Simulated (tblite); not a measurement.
## C2H4Al2O: nudged elastic band

- system: C2H4Al2O
- method: GFN2-xTB, R-SCC (tblite 0.8.0)

The geometry comes from this level: GFN2-xTB.

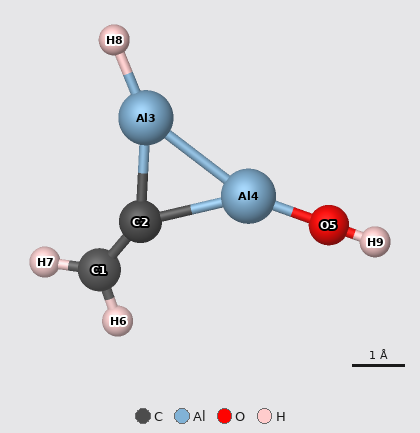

*The input geometry (ball-and-stick view, seen at a tilt; atoms are numbered from 1 in the order of the input). Sticks mark near contacts.*

**The input (xtb_job.py)**
```python
import json
import numpy as np
from ase import Atoms
from ase.units import Bohr
from tblite.ase import TBLite
from ase.units import Hartree
from ase.units import Debye
from ase.optimize import BFGS
from ase.mep import NEB
from ase.optimize import FIRE

atoms = Atoms(["C", "C", "Al", "Al", "O", "H", "H", "H", "H"], positions=Bohr * np.array([
    [3.496107, 0.516311, -1.231818],
    [1.446340, -0.349146, -0.040100],
    [-0.506314, -3.602555, 0.626255],
    [-2.386384, 0.738618, 0.824034],
    [-4.425871, 3.092726, 1.144191],
    [3.779566, 2.504152, -1.632950],
    [5.042413, -0.679243, -1.839025],
    [-0.852777, -6.669032, 0.820840],
    [-5.593060, 4.448170, 1.328553],
]))
start = atoms.get_positions()

atoms.calc = TBLite(method="GFN2-xTB", accuracy=0.1, verbosity=0)
BFGS(atoms, logfile=None).run(fmax=0.01, steps=300)
end = atoms.copy()
ids, moving = [2, 1, 0, 5], [5, 6]
end.rotate_dihedral(*ids, 240, indices=moving)
end.calc = TBLite(method="GFN2-xTB", charge=0, accuracy=0.1, verbosity=0)
BFGS(end, logfile=None).run(fmax=0.01, steps=300)
print(f"dihedral: start {atoms.get_dihedral(*ids):.1f}, end {end.get_dihedral(*ids):.1f} degrees")
images = [atoms]
span = (end.get_dihedral(*ids) - atoms.get_dihedral(*ids)) % 360
for n in range(1, 6):
    im = atoms.copy()
    im.rotate_dihedral(*ids, span * n / 6, indices=moving)
    im.calc = TBLite(method="GFN2-xTB", accuracy=0.1, verbosity=0)
    images.append(im)
images.append(end)
neb = NEB(images, k=0.05, climb=False, method="improvedtangent", remove_rotation_and_translation=True)
opt = FIRE(neb, logfile="-")
done = opt.run(fmax=0.05, steps=200)
e = np.array([im.get_potential_energy() for im in images])
print("converged:", done)
print("image  dihedral   E - E(start)/(Eh)")
for n, im in enumerate(images):
    print(f"{n:4d} {im.get_dihedral(*ids):9.1f} {(e[n] - e[0]) / Hartree:14.5f}")
print(f"barrier forward {(e.max() - e[0]) / Hartree:.5f}, backward {(e.max() - e[-1]) / Hartree:.5f} Eh")
json.dump(dict(energy=atoms.get_potential_energy(), forces=atoms.get_forces().tolist(), dipole=atoms.get_dipole_moment().tolist(), charges=atoms.get_charges().tolist(),
               symbols=atoms.get_chemical_symbols(), start=start.tolist(), final=atoms.positions.tolist(), success=bool(done), scan_energies=e.tolist(), frames=[im.positions.tolist() for im in images]), open("results.json", "w"))
```

Machine: 1 thread of Intel Xeon @ 2.50GHz (Skylake/Cascade Lake), 189 GiB of memory available, shared host.

Run as:
```bash
python xtb_job.py
```

**What the program printed**
```
dihedral: start 163.5, end 342.4 degrees
      Step     Time          Energy          fmax
FIRE:    0 18:42:41     -337.947692        1.484016
FIRE:    1 18:42:41     -337.971085        0.567824
FIRE:    2 18:42:41     -337.973897        0.961367
FIRE:    3 18:42:41     -337.980129        0.974401
FIRE:    4 18:42:41     -337.990037        0.456547
FIRE:    5 18:42:42     -337.994198        1.117667
FIRE:    6 18:42:42     -338.011458        0.401921
FIRE:    7 18:42:42     -338.011629        0.810097
FIRE:    8 18:42:42     -338.017870        0.702815
FIRE:    9 18:42:42     -338.022632        0.809808
FIRE:   10 18:42:42     -338.026911        0.528111
FIRE:   11 18:42:42     -338.030289        0.214427
FIRE:   12 18:42:42     -338.029858        0.414882
FIRE:   13 18:42:42     -338.028963        0.580114
FIRE:   14 18:42:43     -338.030765        0.523645
FIRE:   15 18:42:43     -338.033785        0.273030
FIRE:   16 18:42:43     -338.034690        0.283857
FIRE:   17 18:42:43     -338.034239        0.539934
FIRE:   18 18:42:43     -338.036390        0.415360
FIRE:   19 18:42:43     -338.039024        0.184098
FIRE:   20 18:42:43     -338.038801        0.453615
FIRE:   21 18:42:43     -338.041621        0.260995
FIRE:   22 18:42:43     -338.042854        0.360050
FIRE:   23 18:42:44     -338.045787        0.264282
FIRE:   24 18:42:44     -338.046789        0.467460
FIRE:   25 18:42:44     -338.051594        0.139084
FIRE:   26 18:42:44     -338.052240        0.447508
FIRE:   27 18:42:44     -338.049690        0.874800
FIRE:   28 18:42:44     -338.056291        0.261550
FIRE:   29 18:42:44     -338.054255        0.563031
FIRE:   30 18:42:44     -338.055270        0.454109
FIRE:   31 18:42:44     -338.056574        0.260265
FIRE:   32 18:42:44     -338.057271        0.136873
FIRE:   33 18:42:44     -338.057039        0.196563
FIRE:   34 18:42:45     -338.057077        0.187791
FIRE:   35 18:42:45     -338.057146        0.170668
FIRE:   36 18:42:45     -338.057236        0.146081
FIRE:   37 18:42:45     -338.057334        0.135429
FIRE:   38 18:42:45     -338.057426        0.135367
FIRE:   39 18:42:45     -338.057502        0.135382
FIRE:   40 18:42:45     -338.057558        0.135449
FIRE:   41 18:42:45     -338.057601        0.135514
FIRE:   42 18:42:45     -338.057638        0.135470
FIRE:   43 18:42:45     -338.057690        0.135172
FIRE:   44 18:42:45     -338.057781        0.134488
FIRE:   45 18:42:45     -338.057928        0.133384
FIRE:   46 18:42:45     -338.058122        0.131987
FIRE:   47 18:42:46     -338.058328        0.130524
FIRE:   48 18:42:46     -338.058526        0.129116
FIRE:   49 18:42:46     -338.058760        0.127666
FIRE:   50 18:42:46     -338.059096        0.126163
FIRE:   51 18:42:46     -338.059508        0.124747
FIRE:   52 18:42:46     -338.059934        0.122844
FIRE:   53 18:42:46     -338.060477        0.119776
FIRE:   54 18:42:46     -338.061166        0.116407
FIRE:   55 18:42:46     -338.061922        0.112977
FIRE:   56 18:42:46     -338.062915        0.109408
FIRE:   57 18:42:46     -338.064018        0.103504
FIRE:   58 18:42:46     -338.065395        0.096177
FIRE:   59 18:42:47     -338.066996        0.087747
FIRE:   60 18:42:47     -338.068808        0.083343
FIRE:   61 18:42:47     -338.070765        0.166575
FIRE:   62 18:42:47     -338.072609        0.377912
FIRE:   63 18:42:47     -338.072845        0.885739
FIRE:   64 18:42:47     -338.076169        0.054844
FIRE:   65 18:42:47     -338.073667        0.849403
FIRE:   66 18:42:47     -338.074851        0.620384
FIRE:   67 18:42:47     -338.076148        0.232855
FIRE:   68 18:42:47     -338.076419        0.200865
FIRE:   69 18:42:47     -338.076433        0.188207
FIRE:   70 18:42:48     -338.076459        0.163673
FIRE:   71 18:42:48     -338.076494        0.128829
FIRE:   72 18:42:48     -338.076531        0.086027
FIRE:   73 18:42:48     -338.076568        0.048039
converged: True
image  dihedral   E - E(start)/(Eh)
   0     163.5        0.00000
   1     179.5        0.00574
   2     207.2        0.02582
   3     268.8        0.05808
   4     331.5        0.02461
   5     359.5        0.00413
   6     342.4       -0.00000
barrier forward 0.05808, backward 0.05808 Eh
```

**The last band as extended XYZ (Å, eV, eV/Å)**
```
9
Properties=species:S:1:pos:R:3 image=0 energy=-339.65702
C     1.8499    0.2732   -0.6519
C     0.7654   -0.1847   -0.0213
Al   -0.2680   -1.9063    0.3313
Al   -1.2628    0.3909    0.4361
O    -2.3420    1.6365    0.6055
H     2.0000    1.3251   -0.8641
H     2.6684   -0.3595   -0.9731
H    -0.4512   -3.5291    0.4344
H    -2.9598    2.3539    0.7030
9
Properties=species:S:1:pos:R:3 image=1 energy=-339.50081
C     1.8440    0.2892   -0.6589
C     0.8240   -0.2431    0.0228
Al   -0.2840   -1.9151    0.3133
Al   -1.1682    0.4074    0.5940
O    -2.3157    1.6025    0.5510
H     2.1414    1.3189   -0.5086
H     2.4663   -0.2303   -1.3753
H    -0.5276   -3.5129    0.5402
H    -2.9802    2.2834    0.5214
9
Properties=species:S:1:pos:R:3 image=2 energy=-338.95441
C     1.8525    0.2870   -0.6667
C     0.8389   -0.3247   -0.0330
Al   -0.2985   -1.9208    0.3208
Al   -1.1791    0.3939    0.5358
O    -2.3259    1.5918    0.4881
H     2.3655    1.1145   -0.1920
H     2.2480    0.0678   -1.6482
H    -0.5124   -3.4848    0.7074
H    -2.9891    2.2753    0.4878
9
Properties=species:S:1:pos:R:3 image=3 energy=-338.07657
C     1.8621    0.2862   -0.6561
C     0.8166   -0.4299   -0.1692
Al   -0.2556   -1.8860    0.4681
Al   -1.2157    0.3626    0.3605
O    -2.3369    1.5833    0.4440
H     2.6026    0.7835   -0.0300
H     2.0127    0.4693   -1.7200
H    -0.4922   -3.4410    0.8150
H    -2.9936    2.2720    0.4878
9
Properties=species:S:1:pos:R:3 image=4 energy=-338.98740
C     1.8613    0.2922   -0.6469
C     0.7460   -0.3737   -0.3083
Al   -0.2024   -1.8720    0.6078
Al   -1.2897    0.3256    0.2007
O    -2.3597    1.5772    0.3988
H     2.7924    0.3492   -0.1012
H     1.8866    0.8703   -1.5622
H    -0.4388   -3.4493    0.9264
H    -2.9957    2.2806    0.4848
9
Properties=species:S:1:pos:R:3 image=5 energy=-339.54458
C     1.8559    0.2913   -0.6504
C     0.6965   -0.2910   -0.3296
Al   -0.1890   -1.8650    0.6056
Al   -1.3244    0.3222    0.1803
O    -2.4045    1.5693    0.3401
H     2.8385   -0.0774   -0.3872
H     1.8907    1.1990   -1.2391
H    -0.3350   -3.4312    1.0534
H    -3.0286    2.2829    0.4269
9
Properties=species:S:1:pos:R:3 image=6 energy=-339.65702
C     1.8522    0.2808   -0.6381
C     0.7703   -0.1410    0.0214
Al   -0.1729   -1.8456    0.6216
Al   -1.3004    0.3729    0.3354
O    -2.4487    1.5654    0.2738
H     2.7178   -0.3419   -0.8292
H     1.9502    1.2946   -1.0077
H    -0.2631   -3.4385    0.9835
H    -3.1052    2.2534    0.2392
```

**Key numbers**

```csv
quantity,value
outcome,converged
wall time,10 s
peak memory,0.093 GiB
```
